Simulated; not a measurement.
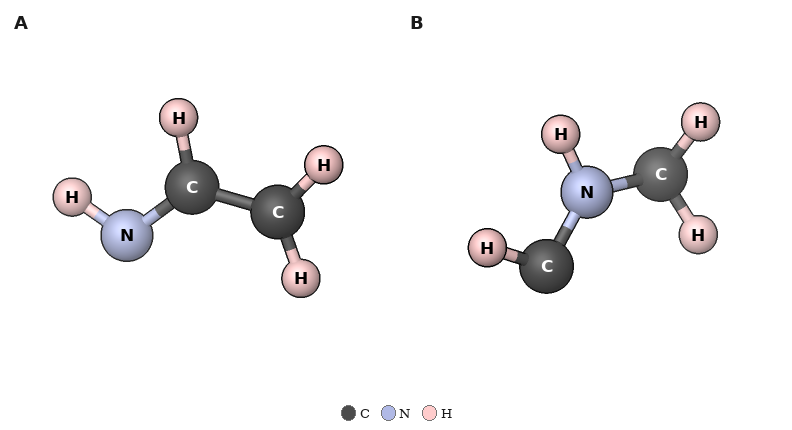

2 stationary structures of one formula. Charge −1, singlet. Geometries: PBE0-D4/def2-TZVPD. Electronic energies: PBE-D4/def2-TZVPPD, without zero-point energy. No frequency run is at hand to confirm each as a minimum. Each is one conformer, not always the lowest.

Which structure is the most stable?

A is lowest (Cs); B lies 234.6 kJ/mol above it (C1).

Give E(B) − E(A) in kJ/mol at these levels too: ωB97M-V/def2-TZVPPD; PBE0-D4/def2-TZVPPD; RHF-CCSD(T) (frozen core)/def2-TZVPPD; PBE-D4/def2-TZVPPD; PBE0-D4/def2-TZVPD; B3LYP-D4/def2-TZVPPD; r2SCAN-D4/def2-TZVPPD.

```csv
level,E(B) − E(A) (kJ/mol)
ωB97M-V/def2-TZVPPD,+247.4
PBE0-D4/def2-TZVPPD,+247.5
RHF-CCSD(T) (frozen core)/def2-TZVPPD,+243.0
PBE-D4/def2-TZVPPD,+234.6
PBE0-D4/def2-TZVPD,+247.5
B3LYP-D4/def2-TZVPPD,+243.3
r2SCAN-D4/def2-TZVPPD,+244.9
```

Timing: 14 timed runs behind this (inputs of 7 atoms) took 1.4 to 33 s of wall time each (median 3 s), on 2 threads of Arm Neoverse V1. The hosts were shared with other jobs. The program was a development build.
